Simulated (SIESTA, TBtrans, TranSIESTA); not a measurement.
# 3 layers of CaO(001) between Ta(100) leads (relaxed at zero bias, lead layers held): electron transport, part 3 of 4

A study of how the conductance of 3 layers of CaO(001) between Ta(100) leads (relaxed at zero bias, lead layers held) changes with the level of theory. The current runs along the third cell vector; the first and last atoms are layers of the leads.

SIESTA 5.4.2, TranSIESTA 5.4.2 and TBtrans 5.4.2; PBE, numerical atomic orbitals (DZP), PseudoDojo norm-conserving files converted to PSML; other levels are named step by step (the session's first sound run).

So far. Step 3 (Bulk run of the lead): SIESTA lists orbital radii in bohr. The longest on the lead's atoms, 6.78 bohr, is 3.59 Å, so two such orbitals overlap up to 7.17 Å; the nearest atoms of layers two apart are 8.63 Å apart. The projectors of the pseudopotentials let the Hamiltonian reach a little farther than the overlap. Step 4 (Self-consistent junction, 0 V): The open region is not held to a fixed charge; it ends 0.0017 electron over neutrality, which is small.

### Step 5. Transmission at zero bias

This step: PBE, numerical atomic orbitals (DZP), PseudoDojo norm-conserving files converted to PSML; open system by non-equilibrium Green functions (TBtrans 5.4.2).

T(E) comes from the Green function of the saved Hamiltonian with both leads attached, energy by energy.

The input, TBT.fdf:

```
TS.Voltage 0 eV
%block TBT.k
  16 0 0 0.0
  0 16 0 0.0
  0 0 1 0.0
%endblock TBT.k
%block TBT.Contour.line
  from -0.62 eV to 0.62 eV
  delta 0.04 eV
  method mid-rule
%endblock TBT.Contour.line
TBT.T.Bulk true
TBT.DOS.Gf true
TBT.T.Eig 0
TBT.Elecs.Eta 0.0001 eV
%include DEV.fdf
```

Command:

```bash
OMP_NUM_THREADS=1 mpirun -n 4 tbtrans TBT.fdf > dzp.tbt0.out
```

Output:

```text
[set-up: chosen lines alone; mixer, timer, moment and ruler lines and repeats of a warning are left out throughout]
                           *  WELCOME TO TBtrans  *
reinit: Reading from file TBT.fdf
reinit: System Label: DEV
tbt: Number of transport k-points = 130
tbt: Electronic temperature (reference)             =  300.0000 K
tbt: No applied bias
tbt:           >> Electrodes <<
tbt: >> Left
tbt:   Chemical shift                               =    0.000000 eV
tbt:   Electronic temperature                       =  300.000000 K
tbt:   Electrode self-energy imaginary Eta          =  0.1000E-03 eV
tbt: >> Right
tbt:   Chemical shift                               =    0.000000 eV
tbt:   Electronic temperature                       =  300.000000 K
tbt:   Electrode self-energy imaginary Eta          =  0.1000E-03 eV
ts:              >> TBtrans contour <<
 Left principal cell is perfect!
 Right principal cell is perfect!
Region (11): [A]-device
  [ 5 -- 15 ]
  [ 1 -- 4 ]
  [ 16 -- 19 ]
  [ 12 -- 15 ]
Region (3): [TRI] device region
tbt: [memory] sum of electrode and sparse: 10.424 MB
tbt: Estimated file size of DEV.TBT.nc: 4.867 MB
[...]
Currents (ensure entire Fermi function window):
Left -> Right, V [V] / I [A]:  0.00000     V /  0.00000     A
Left -> Right, V [V] / P [W]:  0.00000     V /  0.00000     W
```

Elapsed: 48 s, on 4 MPI ranks of Arm Neoverse V2, shared host; peak memory 0.2 GiB.

Numbers from this step:

- transmission at the Fermi level: 4.75e-4
- open channels of the lead: 2.557
- conductance: 3.78e-4 G₀
- conductance per area: 2.66e11 S/m²

One spin. Transmission against energy, zero at the Fermi level:

| energy (eV) | transmission |
| --- | --- |
| -0.600 | 7.4e-4 |
| -0.520 | 0.00361 |
| -0.440 | 3.0e-4 |
| -0.400 | 4.0e-4 |
| -0.320 | 0.00153 |
| -0.240 | 4.8e-4 |
| -0.160 | 3.1e-4 |
| -0.120 | 3.0e-4 |
| -0.040 | 3.4e-4 |
| 0.000 | 4.7e-4 |
| 0.040 | 3.3e-4 |
| 0.120 | 3.4e-4 |
| 0.160 | 3.6e-4 |
| 0.240 | 3.8e-4 |
| 0.320 | 3.6e-4 |
| 0.400 | 8.5e-4 |
| 0.440 | 7.3e-4 |
| 0.480 | 0.00104 |
| 0.520 | 8.5e-4 |
| 0.600 | 5.2e-4 |

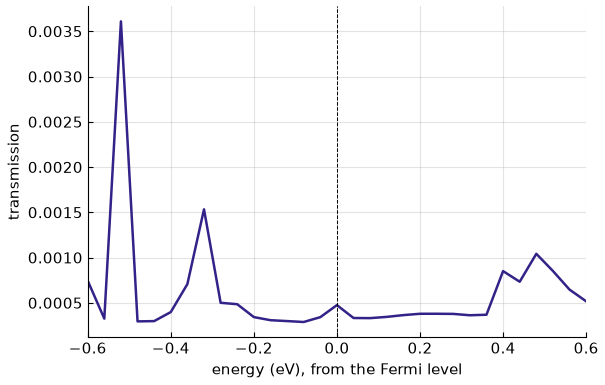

Transmission, plotted against energy.

At the mean Fermi level; k in fractions of b1, b2. Transmission by k, the first 40 of 130 rows:

```csv
k1,k2,weight,t
-0.4375,0,0.007812,1.74e-4
-0.375,0,0.007812,2.33e-4
-0.3125,0,0.007812,2.42e-4
-0.25,0,0.007812,1.01e-4
-0.1875,0,0.007812,0.00401
-0.125,0,0.007812,0.001962
-0.0625,0,0.007812,9.88e-6
0,0,0.003906,2.32e-12
0.5,0,0.003906,1.36e-4
-0.4375,0.0625,0.007812,1.63e-4
-0.375,0.0625,0.007812,2.27e-4
-0.3125,0.0625,0.007812,2.65e-4
-0.25,0.0625,0.007812,7.81e-5
-0.1875,0.0625,0.007812,5.68e-4
-0.125,0.0625,0.007812,0.007583
-0.0625,0.0625,0.007812,1.52e-8
0,0.0625,0.007812,9.88e-6
0.0625,0.0625,0.007812,1.52e-8
0.125,0.0625,0.007812,0.007583
0.1875,0.0625,0.007812,5.68e-4
0.25,0.0625,0.007812,7.81e-5
0.3125,0.0625,0.007812,2.65e-4
0.375,0.0625,0.007812,2.27e-4
0.4375,0.0625,0.007812,1.63e-4
0.5,0.0625,0.007812,1.34e-4
-0.4375,0.125,0.007812,2.41e-4
-0.375,0.125,0.007812,1.69e-4
-0.3125,0.125,0.007812,1.56e-6
-0.25,0.125,0.007812,2.80e-5
-0.1875,0.125,0.007812,3.26e-4
-0.125,0.125,0.007812,0.001057
-0.0625,0.125,0.007812,0.007583
0,0.125,0.007812,0.001962
0.0625,0.125,0.007812,0.007583
0.125,0.125,0.007812,0.001057
0.1875,0.125,0.007812,3.26e-4
0.25,0.125,0.007812,2.80e-5
0.3125,0.125,0.007812,1.56e-6
0.375,0.125,0.007812,1.69e-4
0.4375,0.125,0.007812,2.41e-4
```

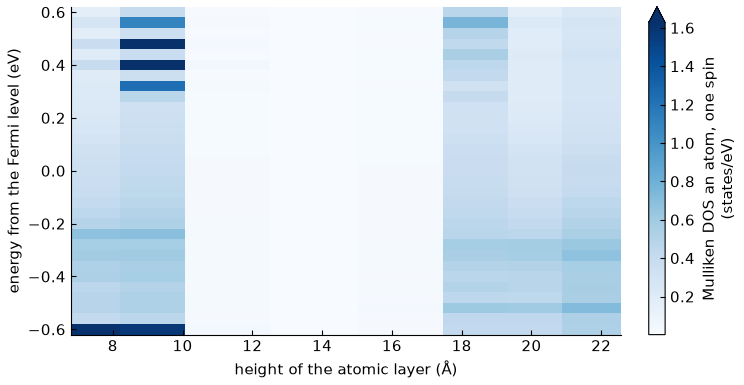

Mulliken DOS an atom, one spin over height of the atomic layer and energy from the Fermi level.

One spin. The open channels of the lead by energy, zero at the Fermi level:

```csv
energy (eV),open channels of the lead
-0.600,2.28
-0.520,2.38
-0.440,2.63
-0.400,2.73
-0.320,3.10
-0.240,3.01
-0.160,2.81
-0.120,2.78
-0.040,2.57
0.000,2.56
0.040,2.56
0.120,2.26
0.160,2.10
0.240,2.00
0.320,1.95
0.400,1.93
0.440,1.78
0.520,1.62
0.600,1.42
```

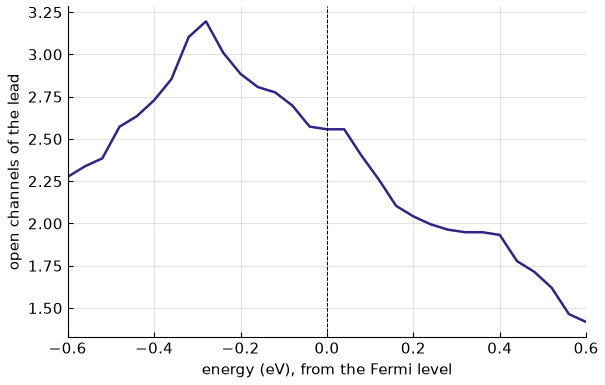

Open channels of the lead, plotted against energy.

One spin; device region. Density of states, device against energy, zero at the Fermi level; read off at these points:

```
energy (eV)  density of states, device (states/eV)
     -0.600                                   4.71
     -0.520                                   3.11
     -0.400                                   2.72
     -0.320                                   3.13
     -0.240                                   2.98
     -0.120                                   2.24
     -0.040                                   2.01
      0.000                                   1.97
      0.040                                   1.93
      0.120                                   1.68
      0.240                                   1.47
      0.320                                   2.35
      0.400                                   3.52
      0.480                                   3.03
      0.520                                   1.53
      0.560                                   2.75
      0.600                                   1.48
```

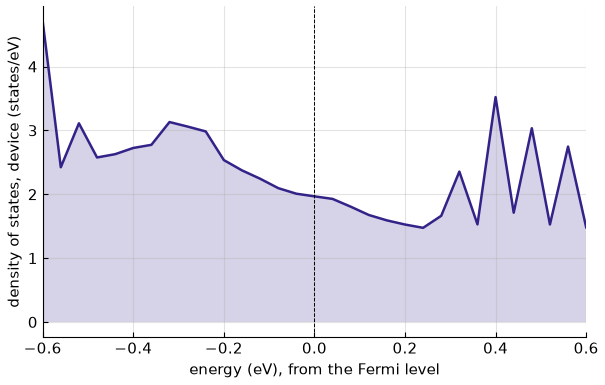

Density of states, device, plotted against energy.

The conductance is 3.8e-4 G0. That is a thermal mean; T at the Fermi level itself gives 4.7e-4 G0, and T(E) is not smooth near it. By hand: With G0 = 2e²/h = 77.48 µS, G = 3.8e-4 × 77.48 µS = 0.0293 µS, a resistance of 34.1 MΩ a cell. Per area that is a resistance of 3.76 Ω µm². The largest transmission lies at k = (-0.12, 0.06), 0.0076.

### Step 6. The junction at zero bias, case periodic cell

This step: PBE, numerical atomic orbitals (DZP), PseudoDojo norm-conserving files converted to PSML; periodic run of the junction (SIESTA 5.4.2).

Changed here: periodic cell. A periodic run needs no contour and no self-energies in its cycle; at zero bias it agrees with the open one where the leads screen well.

The input, DEV.fdf:

```
SystemLabel DEV
NumberOfAtoms 19
NumberOfSpecies 3
%block ChemicalSpeciesLabel
  1 73 Ta
  2 8 O
  3 20 Ca
%endblock ChemicalSpeciesLabel
LatticeConstant 1.0 Ang
%block LatticeVectors
  3.320000 0.000000 0.000000
  0.000000 3.320000 0.000000
  0.000000 0.000000 29.200000
%endblock LatticeVectors
AtomicCoordinatesFormat Ang
%block AtomicCoordinatesAndAtomicSpecies
  0.000000 0.000000 0.830000 1
  1.660000 1.660000 2.490000 1
  0.000000 0.000000 4.150000 1
  1.660000 1.660000 5.810000 1
  -0.000000 0.000000 7.495063 1
  1.660000 1.660000 8.896353 1
  1.660000 1.660000 11.256348 2
  0.000000 -0.000000 11.194615 3
  -0.000000 0.000000 13.771556 2
  1.660000 1.660000 13.765145 3
  1.660000 1.660000 16.281261 2
  -0.000000 0.000000 16.329992 3
  1.660000 1.660000 18.628203 1
  0.000000 0.000000 20.027564 1
  1.660000 1.660000 21.724215 1
  0.000000 0.000000 23.390000 1
  1.660000 1.660000 25.050000 1
  0.000000 0.000000 26.710000 1
  1.660000 1.660000 28.370000 1
%endblock AtomicCoordinatesAndAtomicSpecies
XC.Functional GGA
XC.Authors PBE
PAO.BasisSize DZP
PAO.EnergyShift 0.01 Ry
PAO.SplitNorm 0.15
Mesh.Cutoff 300 Ry
ElectronicTemperature 300 K
Spin non-polarized
MaxSCFIterations 200
SCF.MustConverge true
SCF.DM.Tolerance 0.0001
SCF.H.Tolerance 0.001 eV
SCF.Mixer.Method Pulay
SCF.Mixer.Weight 0.05
SCF.Mixer.History 10
WriteMullikenPop 1
%block kgrid.MonkhorstPack
  8 0 0 0.0
  0 8 0 0.0
  0 0 2 0.0
%endblock kgrid.MonkhorstPack
%block TS.Elecs
  Left
  Right
%endblock TS.Elecs
%block TS.Elec.Left
  HS ELEC.TSHS
  DM-init bulk
  chemical-potential Left
  semi-inf-direction -A3
  electrode-position 1
  bulk true
  Eta 0.0001 eV
  Out-of-core true
  tbt.Out-of-core false
%endblock TS.Elec.Left
%block TS.Elec.Right
  HS ELEC.TSHS
  DM-init bulk
  chemical-potential Right
  semi-inf-direction +A3
  electrode-position end -1
  bulk true
  Eta 0.0001 eV
  Out-of-core true
  tbt.Out-of-core false
%endblock TS.Elec.Right
%block TS.ChemPots
  Left
  Right
%endblock TS.ChemPots
%block TS.ChemPot.Left
  mu V/2
  contour.eq
    begin
      C-Left
      T-Left
    end
%endblock TS.ChemPot.Left
%block TS.Contour.C-Left
  part circle
  from -90.0 eV + V/2 to -10 kT + V/2
  points 40
  method g-legendre
%endblock TS.Contour.C-Left
%block TS.Contour.T-Left
  part tail
  from prev to inf
  points 10
  method g-fermi
%endblock TS.Contour.T-Left
%block TS.ChemPot.Right
  mu -V/2
  contour.eq
    begin
      C-Right
      T-Right
    end
%endblock TS.ChemPot.Right
%block TS.Contour.C-Right
  part circle
  from -90.0 eV - V/2 to -10 kT - V/2
  points 40
  method g-legendre
%endblock TS.Contour.C-Right
%block TS.Contour.T-Right
  part tail
  from prev to inf
  points 10
  method g-fermi
%endblock TS.Contour.T-Right
TS.Elecs.Neglect.Principal true
TS.Contours.Eq.Pole 2.5 eV
%block TS.Contours.nEq
  neq
%endblock TS.Contours.nEq
%block TS.Contour.nEq.neq
  part line
  from -|V|/2 - 5 kT to |V|/2 + 5 kT
  delta 0.02 eV
  method mid-rule
%endblock TS.Contour.nEq.neq
Diag.ParallelOverK true
SaveElectrostaticPotential true
DM.UseSaveDM true
SolutionMethod diagon
TS.HS.Save true
```

Command:

```bash
OMP_NUM_THREADS=1 mpirun -n 4 siesta DEV.fdf > periodic.scf0.out
```

Output:

```text
[...]
initatomlists: Number of atoms, orbitals, and projectors:     19   313   509
siesta: k-grid: Number of k-points = 77
Attempting to read DM from file... Failed...
InitMesh: MESH = 36 x 36 x 320 = 414720
[...]
iscf     Eharris(eV)        E_KS(eV)     FreeEng(eV)     dDmax    Ef(eV) dHmax(eV)
[...]
scf:   25   -27531.542550   -27531.542550   -27531.578184  0.000149 -3.626399  0.002704
   scf:   26   -27531.542551   -27531.542551   -27531.578185  0.000029 -3.626397  0.001943
   scf:   27   -27531.542555   -27531.542553   -27531.578185  0.000139 -3.626457  0.000622
   scf:   28   -27531.542554   -27531.542554   -27531.578185  0.000015 -3.626452  0.000540
[...]
SCF Convergence by DM+H criterion
max |DM_out - DM_in|         :     0.0000148353
max |H_out - H_in|      (eV) :     0.0005402038
SCF cycle converged after 28 iterations
siesta:         Total =  -27531.542554
siesta:         Fermi =      -3.626452
Job completed
```

The job ended after 91 s (4 MPI ranks; peak memory 1.1 GiB).

The potential energy less E_F, planar mean oscillates, so the rows of the table below give means over windows of 2 Å about each position, cut where the curve ends. Its first 14 maxima inside the range that stand out by 2 % of the span (Å: eV): 1.6: -6.95, 3.3: -6.97, 5.0: -7.04, 6.7: -6.60, 8.2: -11.7, 10.0: -2.37, 12.5: -2.10, 15.1: -2.13, 17.4: -2.36, 19.3: -11.7, 20.9: -6.46, 22.6: -7.09, 24.2: -6.98, 25.9: -6.98. Its first 14 minima: 0.8: -20.3, 2.5: -20.3, 4.1: -20.2, 5.8: -20.4, 7.5: -20.6, 8.9: -21.0, 11.2: -23.6, 13.8: -23.8, 16.3: -23.6, 18.6: -20.9, 20.0: -20.6, 21.7: -20.4, 23.4: -20.3, 25.1: -20.2.

Electrostatic, planar mean. Potential energy less E_F, planar mean against z; means over each step:

```csv
z (Å),"potential energy less E_F, planar mean (eV)"
0,-14.4
2,-13.6
4,-12.5
6,-12.5
8,-16.7
10,-8.39
12,-9.22
14,-11.6
16,-11.4
18,-10.2
20,-13.9
22,-12.8
24,-14.1
26,-14.3
28,-13.2
```

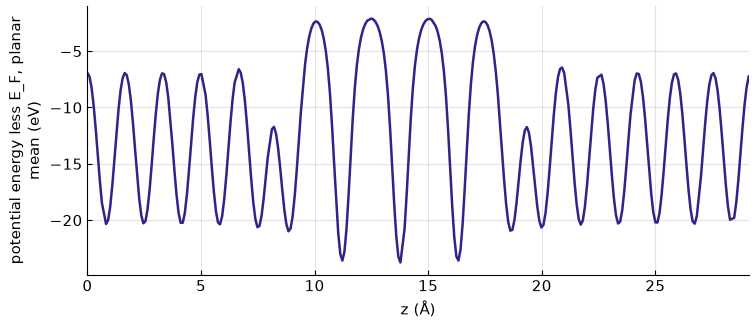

Potential energy less E_F, planar mean, plotted against z.

Counted from each run's Fermi level, the end layer's on-site energies lie 0.028 eV from those of the bulk electrode, a small step on average.

### Step 7. T(E) at 0 V, case periodic cell

This step: PBE, numerical atomic orbitals (DZP), PseudoDojo norm-conserving files converted to PSML; Hamiltonian of the periodic cell between leads' self-energies (TBtrans 5.4.2).

Changes to TBT.fdf since step 5:

```diff
@@ -1,2 +1,3 @@
 TS.Voltage 0 eV
+TBT.HS DEV.TSHS
 %block TBT.k
```

Command:

```bash
OMP_NUM_THREADS=1 mpirun -n 4 tbtrans TBT.fdf > periodic.tbt0.out
```

Output:

```text
[set-up: chosen lines alone; mixer, timer, moment and ruler lines and repeats of a warning are left out throughout]
                           *  WELCOME TO TBtrans  *
reinit: Reading from file TBT.fdf
reinit: System Label: DEV
tbt: Number of transport k-points = 130
tbt: Electronic temperature (reference)             =  300.0000 K
tbt: No applied bias
tbt:           >> Electrodes <<
tbt: >> Left
tbt:   Chemical shift                               =    0.000000 eV
tbt:   Electronic temperature                       =  300.000000 K
[...]
tbt:   Chemical shift                               =    0.000000 eV
tbt:   Electronic temperature                       =  300.000000 K
tbt:   Electrode self-energy imaginary Eta          =  0.1000E-03 eV
ts:              >> TBtrans contour <<
 Left principal cell is perfect!
 Right principal cell is perfect!
Region (11): [A]-device
  [ 5 -- 15 ]
  [ 1 -- 4 ]
  [ 16 -- 19 ]
  [ 12 -- 15 ]
Region (3): [TRI] device region
tbt: [memory] sum of electrode and sparse: 10.424 MB
tbt: Estimated file size of DEV.TBT.nc: 4.867 MB
[...]
Currents (ensure entire Fermi function window):
Left -> Right, V [V] / I [A]:  0.00000     V /  0.00000     A
Left -> Right, V [V] / P [W]:  0.00000     V /  0.00000     W
```

It took 49 s on 4 MPI ranks; peak memory 0.21 GiB.

One spin. Transmission against energy, zero at the Fermi level:

```csv
energy (eV),transmission
-0.600,2.8e-4
-0.520,0.00469
-0.480,2.9e-4
-0.320,0.00134
-0.200,3.3e-4
-0.080,2.8e-4
0.000,4.6e-4
0.080,3.2e-4
0.200,3.9e-4
0.320,3.6e-4
0.480,0.00128
0.560,0.00135
0.600,6.4e-4
```

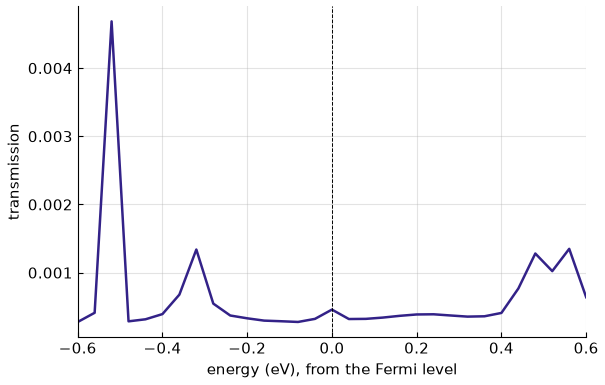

Transmission, plotted against energy.

The conductance is 3.6e-4 G0, 3.9 % under that of the case PBE, DZP. That is a thermal mean; T at the Fermi level itself gives 4.6e-4 G0, and T(E) is not smooth near it. Per area that is a resistance of 3.91 Ω µm².

### Step 8. The junction at zero bias, case basis SZP, periodic cell

This step: PBE, numerical atomic orbitals (SZP), PseudoDojo norm-conserving files converted to PSML; periodic run of the junction (SIESTA 5.4.2).

Changed here: basis SZP, periodic cell. A smaller basis is cheaper as a rule and a larger one more complete; the conductance shows what that is worth. The electrode was run again at this level first.

Changes to DEV.fdf since step 6:

```diff
@@ -38,3 +38,3 @@
 XC.Authors PBE
-PAO.BasisSize DZP
+PAO.BasisSize SZP
 PAO.EnergyShift 0.01 Ry
```

Command:

```bash
OMP_NUM_THREADS=1 mpirun -n 4 siesta DEV.fdf > szp.scf0.out
```

Output:

```text
[...]
initatomlists: Number of atoms, orbitals, and projectors:     19   220   509
siesta: k-grid: Number of k-points = 77
Attempting to read DM from file... Failed...
InitMesh: MESH = 36 x 36 x 320 = 414720
[...]
iscf     Eharris(eV)        E_KS(eV)     FreeEng(eV)     dDmax    Ef(eV) dHmax(eV)
[...]
scf:   25   -27526.182979   -27526.182975   -27526.217933  0.000197 -3.394096  0.001905
   scf:   26   -27526.182979   -27526.182977   -27526.217933  0.000058 -3.394119  0.001810
   scf:   27   -27526.182986   -27526.182981   -27526.217934  0.000043 -3.394139  0.001294
   scf:   28   -27526.182991   -27526.182986   -27526.217934  0.000029 -3.394170  0.000531
[...]
SCF Convergence by DM+H criterion
max |DM_out - DM_in|         :     0.0000289262
max |H_out - H_in|      (eV) :     0.0005311980
SCF cycle converged after 28 iterations
siesta:         Total =  -27526.182986
siesta:         Fermi =      -3.394170
Job completed
```

Wall time 46 s (4 MPI ranks); peak memory 0.98 GiB.

The potential energy less E_F, planar mean oscillates, so the rows of the table below give means over windows of 2 Å about each position, cut where the curve ends. Its first 14 maxima inside the range that stand out by 2 % of the span (Å: eV): 1.6: -6.97, 3.3: -7.00, 5.0: -7.06, 6.7: -6.63, 8.2: -11.7, 10.0: -2.80, 12.5: -2.94, 15.1: -2.97, 17.4: -2.82, 19.3: -11.7, 20.9: -6.48, 22.6: -7.11, 24.2: -7.01, 25.9: -7.01. Its first 14 minima: 0.8: -20.4, 2.5: -20.3, 4.1: -20.3, 5.8: -20.4, 7.5: -20.7, 8.9: -21.0, 11.2: -24.2, 13.8: -24.5, 16.3: -24.2, 18.6: -21.0, 20.0: -20.7, 21.7: -20.4, 23.4: -20.4, 25.1: -20.3.

Electrostatic, planar mean. Table of potential energy less E_F, planar mean by z; means over each step:

```
z (Å)  potential energy less E_F, planar mean (eV)
    0                                        -14.5
    2                                        -13.7
    4                                        -12.6
    6                                        -12.6
    8                                        -16.7
   10                                        -8.81
   12                                        -10.0
   14                                        -12.4
   16                                        -12.2
   18                                        -10.4
   20                                        -13.9
   22                                        -12.9
   24                                        -14.1
   26                                        -14.4
   28                                        -13.2
```

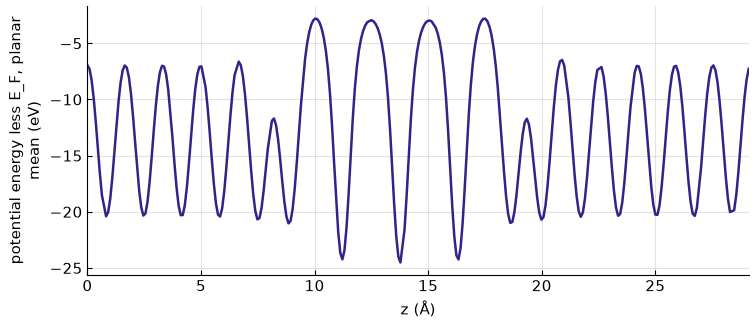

Potential energy less E_F, planar mean, plotted against z.

Counted from each run's Fermi level, the end layer's on-site energies lie 0.032 eV from those of the bulk electrode, a small step on average. The largest force on an atom between the electrode layers is 0.48 eV/Å.

### Step 9. T(E) at 0 V, case basis SZP, periodic cell

This step: PBE, numerical atomic orbitals (SZP), PseudoDojo norm-conserving files converted to PSML; Hamiltonian of the periodic cell between leads' self-energies (TBtrans 5.4.2).

TBT.fdf is that of step 7.

Command:

```bash
OMP_NUM_THREADS=1 mpirun -n 4 tbtrans TBT.fdf > szp.tbt0.out
```

Output:

```text
[set-up: chosen lines alone; mixer, timer, moment and ruler lines and repeats of a warning are left out throughout]
                           *  WELCOME TO TBtrans  *
reinit: Reading from file TBT.fdf
reinit: System Label: DEV
tbt: Number of transport k-points = 130
tbt: Electronic temperature (reference)             =  300.0000 K
tbt: No applied bias
tbt:           >> Electrodes <<
tbt: >> Left
tbt:   Chemical shift                               =    0.000000 eV
tbt:   Electronic temperature                       =  300.000000 K
[...]
tbt:   Chemical shift                               =    0.000000 eV
tbt:   Electronic temperature                       =  300.000000 K
tbt:   Electrode self-energy imaginary Eta          =  0.1000E-03 eV
ts:              >> TBtrans contour <<
 Left principal cell is perfect!
 Right principal cell is perfect!
Region (11): [A]-device
  [ 5 -- 15 ]
  [ 1 -- 4 ]
  [ 16 -- 19 ]
  [ 12 -- 15 ]
Region (3): [TRI] device region
tbt: [memory] sum of electrode and sparse: 5.236 MB
tbt: Estimated file size of DEV.TBT.nc: 3.437 MB
[...]
Currents (ensure entire Fermi function window):
Left -> Right, V [V] / I [A]:  0.00000     V /  0.00000     A
Left -> Right, V [V] / P [W]:  0.00000     V /  0.00000     W
```

Wall time 19 s (4 MPI ranks); peak memory 0.21 GiB.

One spin. Transmission against energy, zero at the Fermi level:

| energy (eV) | transmission |
| --- | --- |
| -0.600 | 3.8e-4 |
| -0.520 | 0.00118 |
| -0.440 | 0.00198 |
| -0.400 | 5.1e-4 |
| -0.320 | 0.00153 |
| -0.240 | 4.5e-4 |
| -0.160 | 3.7e-4 |
| -0.120 | 3.7e-4 |
| -0.040 | 4.3e-4 |
| 0.000 | 0.00113 |
| 0.040 | 5.2e-4 |
| 0.120 | 5.8e-4 |
| 0.160 | 6.5e-4 |
| 0.240 | 0.00143 |
| 0.320 | 7.9e-4 |
| 0.400 | 0.00206 |
| 0.440 | 0.0103 |
| 0.520 | 0.0162 |
| 0.560 | 0.0163 |
| 0.600 | 0.0153 |

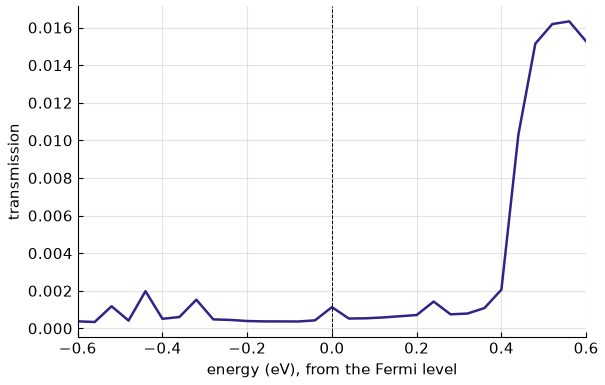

Transmission against energy.

The conductance is 6.7e-4 G0, 1.8 times that of the case PBE, DZP. That is a thermal mean; T at the Fermi level itself gives 0.00113 G0, and T(E) is not smooth near it. One point of the energy grid, at -0.00 eV, carries about 58 % of the thermally weighted sum, so the grid doesn't resolve T(E) there and the value is uncertain. Per area that is a resistance of 2.12 Ω µm².

[end of part 3 of 4]

[Logs are printed without paths, hosts, clocks, repeated set-up lines and the standing remarks that a program may print on its own settings, such as how far it seeks lower states.]

[Hosts, paths, dates, database ids (printed as entryN), source tags and the programs' standing remarks are cut or masked in the printed files.]

[The hand estimate by Mott's formula is printed only where it lies within 25 % of the full integral.]
